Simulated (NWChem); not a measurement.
Single-point calculation of GaHF

System: GaHF, multiplicity 2.
Method: CCSD(2)_T/STO-6G, UHF (NWChem 7.3.0).

The run did not end well. The geometry comes from this level: PBE0-D4/def2-TZVP.

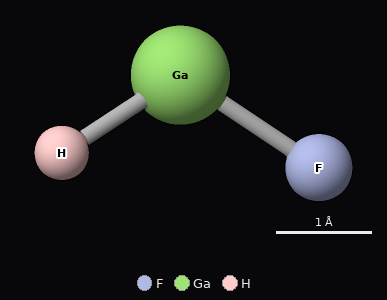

Figure 1. The structure (ball-and-stick view, seen at a tilt). Sticks mark near contacts.

**Input**
```python
from ase.io import read
from ase.calculators.nwchem import NWChem

atoms = read('m1.sdf')

calc = NWChem(
    label='m1',
    theory='tce',
    memory='2200 mb',
    basis='STO-6G',
    basispar='spherical bse',
    scf={'nopen': '1', 'uhf': None, 'maxiter': '60'},
    tce={'scf': None, 'ccsd(2)_t': None, 'freeze': 'core 10', 'maxiter': '100'},
    task='energy',
)
atoms.calc = calc

print(f"energy = {atoms.get_potential_energy():.6f} eV")
```

**File m1.sdf**
```

     RDKit          3D

  3  2  0  0  0  0  0  0  0  0999 V2000
   -1.2520    0.4514   -0.6448 F   0  0  0  0  0  0  0  0  0  0  0  0
    0.2924    0.4698    0.2141 Ga  0  0  0  0  0  2  0  0  0  0  0  0
    0.9486   -0.9859    0.4174 H   0  0  0  0  0  0  0  0  0  0  0  0
  2  1  1  0
  3  2  1  0
M  RAD  1   2   2
M  END
$$$$
```

**File m1.nwi**
```
title "m1"

permanent_dir m1

scratch_dir m1

start m1

geometry units angstrom nocenter noautosym noautoz
  F  -1.2520000000000000e+00 4.5140000000000002e-01 -6.4480000000000004e-01
  Ga 2.9239999999999999e-01 4.6980000000000000e-01 2.1410000000000001e-01
  H  9.4860000000000000e-01 -9.8590000000000000e-01 4.1739999999999999e-01
end

memory 2200 mb

basis spherical bse noprint
   * library STO-6G
end

scf
  nopen 1
  uhf
  maxiter 60
end
tce
  scf
  ccsd(2)_t
  freeze core 10
  maxiter 100
end

task tce energy
```

Machine: 1 thread of Intel Xeon (Granite Rapids), 96 GiB of memory available, shared host.

Launched with:
```bash
export ASE_NWCHEM_COMMAND="nwchem PREFIX.nwi > PREFIX.nwo"
python run.py
```

**Output**
```
0:tce energy failed:Received an Error in Communication
--------------------------------------------------------------------------
MPI_ABORT was invoked on rank 0 in communicator MPI COMM 3 DUP FROM 0
  Proc: [[8560,0],0]
  Errorcode: -1

NOTE: invoking MPI_ABORT causes Open MPI to kill all MPI processes.
You may or may not see output from other processes, depending on
exactly when Open MPI kills them.
--------------------------------------------------------------------------
ase.calculators.calculator.CalculationFailed: Calculator "nwchem" failed with command "nwchem m1.nwi > m1.nwo" failed in . with error code 255
```

**What the run reported**

```csv
quantity,value
outcome,not converged
basis functions,24
wall time,63 s
peak memory,0.097 GiB
```

**What went wrong**

The run did not converge. Its last values are not results. Notes on the run: tce energy failed.
